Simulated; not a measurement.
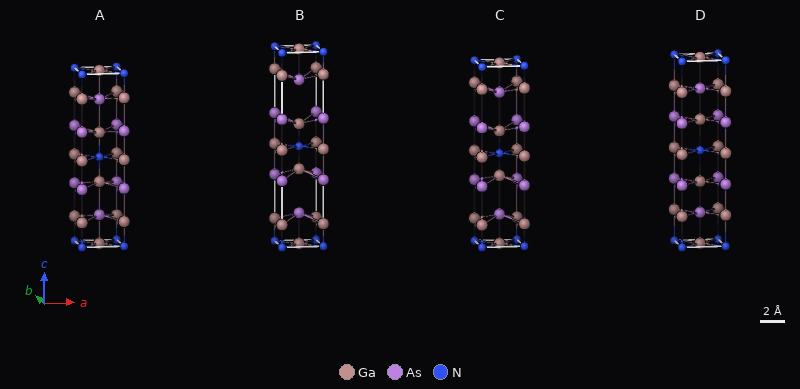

4 geometries from one relaxation of a crystal of Ga$_{3}$As$_{2}$N (a generated structure, set up in I4/mmm) (coarse preliminary run), in shuffled order. Style: ball-and-stick. Shown: the conventional cell (2 times the calculation's cell), slightly off an axis. Lengths and directions refer to the drawn axes.

All numbers below come from an electronic-structure code, DFT PBE, scalar-relativistic, plane waves, PAW. Set-up: plane-wave cutoff 420 eV; k-point mesh 6 × 6 × 6; occupations gaussian; smearing width 0.1 eV; no spin polarisation; cell and atoms relaxed; force threshold 0.04 eV/Å; at most 70 steps.

**Put them in the order of the run, from the start to the converged end.**

D, A, C, B. They are steps 0, 2, 4, 9, at +314 meV per atom, +76.3 meV per atom, +10.4 meV per atom relative to the last. The energy falls by 314 meV per atom in 8 accepted moves (9 points after the start). The largest force component goes from 1.1 to 0.0084 eV/Å. The pressure goes from −7.47 to −0.04 GPa. The SCF was repeated once at an unchanged geometry on a basis and grid sized afresh for the cell, which shifted the energy by 0.5 meV per atom at most. The largest moves relative to the cell, 0.85 Å, are those of Ga atoms. By element the largest moves are Ga 0.85 Å, As 0.15 Å. N stays in place. Cell: a = b 3.770 → 3.569 Å (−5.3 %), c 15.995 → 16.730 Å (+4.6 %). Volume −6.2 %. Some distances before and after: As–Ga 2.666 → 3.785 Å, Ga–N 2.666 → 1.940 Å, Ga–N 2.666 → 2.524 Å, As–Ga 2.666 → 2.619 Å. Near contacts open: As–Ga (2.67 → 3.78 Å). Bond angles that change, for instance: As–Ga–As 180.0° → 149.0°, Ga–As–Ga 180.0° → 149.0°, Ga–As–Ga 90.0° → 74.5°. The space group stays I4/mmm (No. 139). Cost: 2 min on 1 thread of Arm Neoverse V2 (shared host), peak memory 0.45 GiB.
